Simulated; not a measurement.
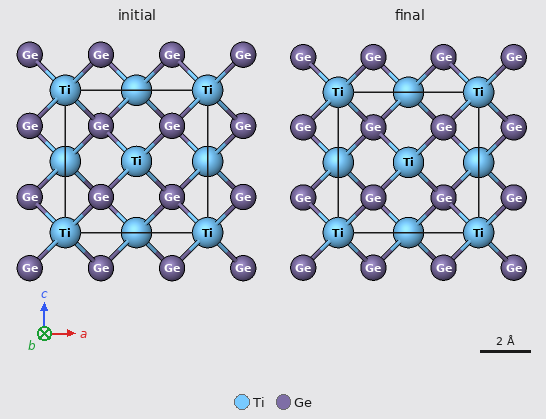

The structure of solid TiGe (a generated structure, set up in F-43m) before (left) and after (right) a relaxation, at one scale.

The picture is a ball-and-stick view of the conventional cell (4 times the calculation's cell), seen along the b axis. Lengths and directions refer to the drawn axes.

Case: relaxed at 3 GPa.

Method: DFT PBEsol, scalar-relativistic, plane waves, PAW.

The input:
```yaml
crystal:
  lattice:
    - [0.0, 2.8808131461, 2.8808131461]
    - [2.8808131461, 0.0, 2.8808131461]
    - [2.8808131461, 2.8808131461, 0.0]
  atoms:
    - { symbol: Ti, position: [0.0, 0.0, 0.0] }
    - { symbol: Ge, position: [0.25, 0.25, 0.25] }
basis:
  ecutwfc: 420
kpoints:
  mp_grid: { grid: [10, 10, 10] }
hamiltonian:
  xc: pbesol
scf:
  occupations: { method: gaussian, width: 0.01 }
output:
  forces: true
  stress: true
  eigenvalues: true
relax:
  adjacent_minimum: "off"
  f_tol: 0.001
  max_steps: 60
  cell: { stress_tol: 0.02, p_target: 3.0 }
```

What changed between the two?

Answer. The atoms keep their places relative to the cell (all moves are under 0.005 Å). The drawn cell changes as follows: a = b = c 5.762 → 5.681 Å (−1.4 %); the volume changes by −4.1 %. Near-neighbour distances that change, for instance: Ti1–Ge2 2.495 → 2.460 Å. The space group stays F-43m (No. 216). Over 2 accepted moves (3 points after the start) the energy rises by 8.9 meV per atom. With the target pressure of 3 GPa, the enthalpy E + pV changes by −9.5 meV per atom. All forces vanish by symmetry, so only the cell relaxes. Pressure: −0.01 GPa at the start and 3.00 GPa at the end. At 1 point the geometry stayed and the basis and grid were re-selected for the new cell (energy shift of 0.1 meV per atom at most each time). The run took roughly 20 core-seconds on a shared host.
